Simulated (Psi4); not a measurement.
## Run report: SiClOF2 (charge +1), energy and gradient calculation

- system: SiClOF2, charge +1
- method: revPBE/def2-SVP, RKS (Psi4 1.11)

The run did not end well. The geometry is that of the parent species in another charge or spin state. The geometry comes from this level: PBE0-D4/def2-TZVP.

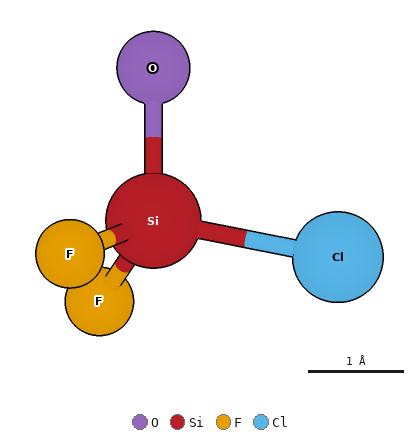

The structure as given in the input (ball-and-stick view, seen at a tilt).

**The input (clf2osi.py)**
```python
import psi4

psi4.set_memory(2200000000)
psi4.set_num_threads(1)
psi4.core.set_output_file('run.log', False)

mol = psi4.geometry("""
1 1
O
Si 1 1.641182
F 2 1.569163 1 112.25019
F 2 1.568974 3 106.34931 1 123.1188
Cl 2 2.00531 4 111.69319 3 -122.08272
symmetry c1
""")

options = {'basis': 'def2-SVP', 'puream': True, 'e_convergence': 1e-09, 'd_convergence': 1e-08, 'scf_type': 'pk', 'dft_radial_points': 99, 'dft_spherical_points': 590}
psi4.set_options(options)

e_tot = psi4.gradient("revpbe", molecule=mol)
print('gradient / Eh bohr^-1')
print(e_tot.np.round(6))
```

Launch command:
```bash
python clf2osi.py
```

**What the program printed**
```
gradient() will perform analytic gradient computation.

   => Loading Basis Set <=

    Name: DEF2-SVP
    Role: ORBITAL
    Keyword: BASIS

         ---------------------------------------------------------
                                   SCF
                              RKS Reference
                        1 Threads,   2098 MiB Core
         ---------------------------------------------------------

  ==> Geometry <==

    Molecular point group: c1
    Full point group: C1

    Geometry (in Angstrom), charge = 1, multiplicity = 1:

       Center              X                  Y                   Z               Mass
    ------------   -----------------  -----------------  -----------------  -----------------
         O           -0.300999032304    -0.174631377321    -1.742122260169    15.994914619570
         SI          -0.300999032304    -0.174631377321    -0.100940260169    27.976926534650
         F           -0.300999032304    -1.626953320905     0.493225956267    18.998403162730
         F           -1.561939857743     0.545611144129     0.493162725609    18.998403162730
         CL           1.390618850979     0.807079319188     0.341712246227    34.968852682000

  Running in c1 symmetry.

  Rotational constants: A =      0.13944  B =      0.08390  C =      0.08347 [cm^-1]
  Rotational constants: A =   4180.16042  B =   2515.11535  C =   2502.42013 [MHz]
  Nuclear repulsion =  309.297084517548797

  Charge       = 1
  Multiplicity = 1
  Electrons    = 56
  Nalpha       = 28
  Nbeta        = 28

  ==> Algorithm <==

  SCF Algorithm Type is PK.
  DIIS enabled.
  MOM disabled.
  Fractional occupation disabled.
  Guess Type is SAD.
  Energy threshold   = 1.00e-09
  Density threshold  = 1.00e-08
  Integral threshold = 1.00e-12

  ==> Primary Basis <==

  Basis Set: DEF2-SVP
    Blend: DEF2-SVP
    Number of shells: 34
    Number of basis functions: 78
    Number of Cartesian functions: 83
    Spherical Harmonics?: true
    Max angular momentum: 2

  ==> DFT Potential <==

   => LibXC <=

    Version 7.1.2

   => Composite Functional: REVPBE <=

    revPBE GGA Exchange-Correlation Functional

    Deriv               =              1
    GGA                 =           TRUE
    Meta                =          FALSE

    Exchange Hybrid     =          FALSE
    MP2 Hybrid          =          FALSE

   => Exchange Functionals <=

    1.0000   XC_GGA_X_PBE_R

   => Correlation Functionals <=

    1.0000     XC_GGA_C_PBE

   => LibXC Density Thresholds  <==

    XC_GGA_C_PBE:  1.00E-12
    XC_GGA_X_PBE_R:  1.00E-15

   => Molecular Quadrature <=

    Radial Scheme          =       TREUTLER
    Pruning Scheme         =           NONE
    Nuclear Scheme         =       TREUTLER

    Blocking Scheme        =         OCTREE
    BS radius alpha        =              1
    Pruning alpha          =              1
    Radial Points          =             99
    Spherical Points       =            590
    Total Points           =         277245
    Total Blocks           =           2083
    Max Points             =            256
    Max Functions          =             75
    Weights Tolerance      =       1.00E-15

  ==> Integral Setup <==

  Using in-core PK algorithm.
   Calculation information:
      Number of atoms:                   5
      Number of AO shells:              34
      Number of primitives:             72
      Number of atomic orbitals:        83
      Number of basis functions:        78

      Integral cutoff                 1.00e-12
      Number of threads:                 1

  Performing in-core PK
  Using 9495642 doubles for integral storage.
  We computed 148202 shell quartets total.
  Whereas there are 177310 unique shell quartets.

  ==> DiskJK: Disk-Based J/K Matrices <==

    J tasked:                  Yes
    K tasked:                   No
    wK tasked:                  No
    Memory [MiB]:             1106
    Schwarz Cutoff:          1E-12

  Cached 100.0% of DFT collocation blocks in 0.456 [GiB].

  Minimum eigenvalue in the overlap matrix is 2.2532709136E-02.
  Reciprocal condition number of the overlap matrix is 6.4243402070E-03.
    Using symmetric orthogonalization.

  ==> Pre-Iterations <==

  SCF Guess: Superposition of Atomic Densities via on-the-fly atomic UHF (no occupation information).

   -------------------------
    Irrep   Nso     Nmo
   -------------------------
     A         78      78
   -------------------------
    Total      78      78
   -------------------------

  ==> Iterations <==

                        Total Energy        Delta E     RMS |[F,P]|

   @RKS iter SAD: -1023.73672163680465   -1.02374e+03   0.00000e+00
   @RKS iter   1: -1022.76940639922543    9.67315e-01   1.38282e-02 DIIS/ADIIS
   @RKS iter   2: -1013.19595814294598    9.57345e+00   4.15622e-02 DIIS/ADIIS
   @RKS iter   3: -1022.92803288410937   -9.73207e+00   1.42638e-02 DIIS/ADIIS
   @RKS iter   4: -1022.92516097355542    2.87191e-03   1.32178e-02 DIIS/ADIIS
   @RKS iter   5: -1023.41945472341285   -4.94294e-01   5.13072e-03 DIIS/ADIIS
   @RKS iter   6: -1023.47629384221500   -5.68391e-02   3.67396e-03 DIIS/ADIIS
   @RKS iter   7: -1023.28817389921437    1.88120e-01   7.92130e-03 DIIS/ADIIS
   @RKS iter   8: -1023.15865462174963    1.29519e-01   9.34044e-03 DIIS/ADIIS
   @RKS iter   9: -1023.46503965034094   -3.06385e-01   4.84329e-03 DIIS/ADIIS
[... 81 lines of further cycles ...]
   @RKS iter  91: -1023.52275481850279   -6.66240e-03   1.86671e-03 DIIS/ADIIS
   @RKS iter  92: -1023.52644773462680   -3.69292e-03   1.78348e-03 DIIS/ADIIS
   @RKS iter  93: -1023.52409852569190    2.34921e-03   1.83136e-03 DIIS/ADIIS
   @RKS iter  94: -1023.51880515883090    5.29337e-03   2.11054e-03 DIIS/ADIIS
   @RKS iter  95: -1023.50714009909325    1.16651e-02   2.59357e-03 DIIS/ADIIS
   @RKS iter  96: -1023.53729651124138   -3.01564e-02   1.97286e-03 DIIS/ADIIS
   @RKS iter  97: -1023.52945490945433    7.84160e-03   2.38555e-03 DIIS/ADIIS
   @RKS iter  98: -1023.53954098090628   -1.00861e-02   1.80994e-03 DIIS/ADIIS
   @RKS iter  99: -1023.54372150422250   -4.18052e-03   1.32925e-03 DIIS/ADIIS
   @RKS iter 100: -1023.51318775326467    3.05338e-02   2.62979e-03 DIIS/ADIIS

PsiException: Could not converge SCF iterations in 100 iterations.

  Failed to converge.
```

**Standard output**
```
psi4.driver.p4util.exceptions.SCFConvergenceError: Could not converge SCF iterations in 100 iterations.
```

**Outcome**

- outcome: not converged
- hardware: 1 thread of AMD EPYC (Zen 3), 32 GiB of memory available, shared host
- wall time: 54 s
- peak memory: 0.75 GiB

**What went wrong**

The run did not converge: “psi4.driver.p4util.exceptions.SCFConvergenceError: Could not converge SCF iterations in 100 iterations.” Its last values are not results.
